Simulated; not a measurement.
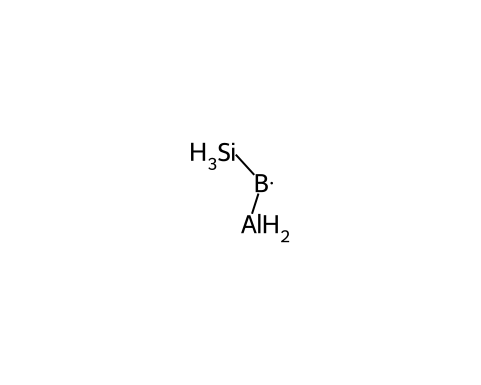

(Drawn from a calculation with the program.)

2D structure. Charge 0, doublet.

> Transcribe the drawing into SMILES.

[AlH2][B][SiH3]

> Give the formula, hydrogens included.

AlBH5Si.

> An optimisation with PBE0-D4/def2-TZVP gave a structure of which point group?

Cs.

Time and hardware: the PBE0-D4/def2-TZVP relaxation behind this (8 atoms in its input) took 35 s on 2 threads of Arm Neoverse V2. The host was shared, so the time is rough. The program was a development build.
